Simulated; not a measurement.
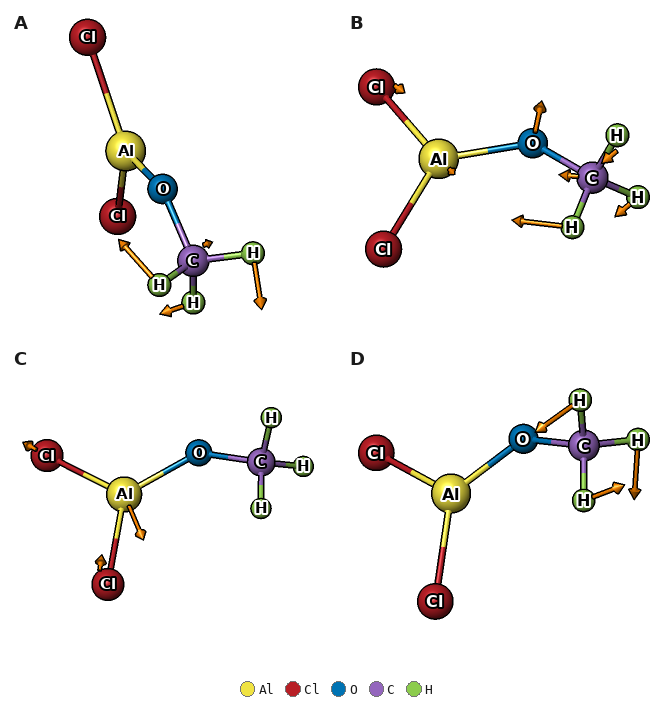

4 normal modes of one molecule or complex, as arrows. Harmonic vibrations computed with RKS PBE0-D4/def2-TZVP at a stationary point of the same level.

Match the panels to the wavenumbers 244 cm⁻¹, 622 cm⁻¹, 1191 cm⁻¹, 1501 cm⁻¹.

A: 1191 cm⁻¹, H–C–O bending
B: 244 cm⁻¹, angle bending
C: 622 cm⁻¹
D: 1501 cm⁻¹, H–C–H bending

Run time: the PBE0-D4/def2-TZVP vibrational analysis behind this (8 atoms in its input) needed 2 min of wall time on 4 threads of Arm Neoverse V1. The host was shared, and the program was a development build.
